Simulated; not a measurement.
## 2H-WSTe monolayer: dipole of the cell against applied field, fitted and tested on a withheld row

System: 2H-WSTe monolayer, 1 Te, 1 W and 1 S in the cell. Cell as run: a = 3.330, b = 3.330, c = 21.406 Å, angles 90.0, 90.0, 120.0°, 3 atoms. From the study “2H-WSTe monolayer in a perpendicular field”.

Method: plane-wave DFT, PBE-D3(BJ), built-in PAW; response to a field along the normal, atoms held. The program's warnings: vacuum below Fermi and xc potential rough in thin density. Semilocal functionals give gaps that are too small, and excitons are not included. Spin-orbit coupling is left out, which matters for the bands of elements this heavy.

Results; the value marked ? is withheld:

```
applied field (V/Å)  dipole of the cell (e·Å)
              -0.25                   -0.1519
              -0.03                   -0.0851
                  0                   -0.0760
               0.03                   -0.0669
               0.15                   -0.0304
               0.25                         ?
```

Choose a law, fit it, and give the withheld dipole of the cell (applied field = 0.25 V/Å).

**Law.** In a weak field the induced dipole is proportional to the field, so the points should lie on a straight line whose intercept is the permanent dipole. In symbols, p = c0 + c1 F, with dipole of the cell in e·Å.

**Fit.** Least squares on 5 rows: the means are -0.02 for F and -0.08206 for the value; the sums about the means are Sxx = 0.0848 and Sxy = 0.025755. So c1 = Sxy/Sxx = 0.303715 and c0 = -0.08206 − c1 × (-0.02) = -0.075986.

```csv
applied field (V/Å),computed,fit,computed − fit
-0.25,-0.1519,-0.15191,0.00001
-0.03,-0.0851,-0.08510,0.00000
0,-0.0760,-0.07599,-0.00001
0.03,-0.0669,-0.06687,-0.00003
0.15,-0.0304,-0.03043,0.00003
```

The slope, 0.304 e Å²/V, is the response of the cell; times 14.40 eV Å it is a polarisability volume α of 4.37 Å³. Over the cell's area of 9.601 Å², 4πα/A = 5.72 Å, which in a slab model is d (1 − 1/ε).

**Prediction.** At applied field = 0.25 V/Å the law predicts -0.00006 e·Å. The computed value is 0.0001 e·Å, 0.00016 above the prediction. The row lies beyond the fitted rows, so this is an extrapolation. The miss is 8.1 times the rms residual of the fit, 0.00002.

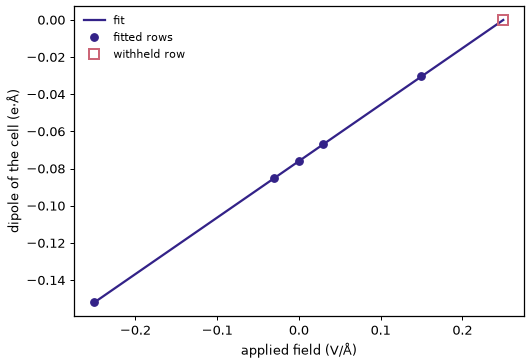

The rows, the fitted law and the withheld row.

Wall times in the study that this comes from, which may hold more runs than are used here (PBE-D3(BJ), TeWS, 3 atoms, k-mesh 18×18×1, cutoff 420 eV), all on 2 threads of Arm Neoverse N1, shared host:

| run | runs | wall time |
| --- | --- | --- |
| SCF, bands and DOS | 2 | 43 to 49 s each |
| SCF and bands | 4 | 31 to 33 s each |

[Logs are printed without paths, hosts, clocks, repeated set-up lines and the standing remarks that a program may print on its own settings, such as how far it seeks lower states.]

[Hosts, paths, dates, database ids (printed as entryN), source tags and the programs' standing remarks are cut or masked in the printed files.]

[Maps of the electrostatic potential energy from the program leave out the sawtooth potential of an applied field or a dipole correction, so their vacuum need not be flat; planar profiles and work functions include it.]
